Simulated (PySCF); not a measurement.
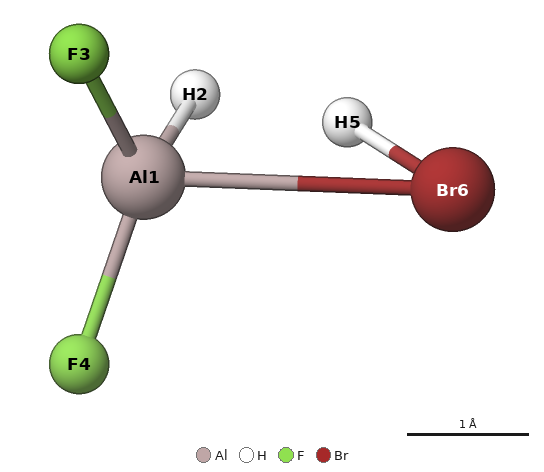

The view is orthographic, and the bar gives the scale. The geometry was computed by a saddle-point search with PBE0-D4/def2-TZVP.

Give an XYZ file in the frame of the picture: x to the right, y up, z towards the viewer, origin at the mean of the atomic positions.

```xyz
6
AlBrF2H2
Al  -0.60  -0.09   0.18
H   -0.17   0.60  -1.24
F   -1.14   0.94   1.34
F   -1.13  -1.63   0.09
H    1.09   0.37  -0.76
Br   1.96  -0.19   0.39
```

Time and hardware: the calculation behind this (6 atoms in its input) took 16 s (wall time) on 4 threads of AMD EPYC 9R45. The host was shared, so the time is rough.
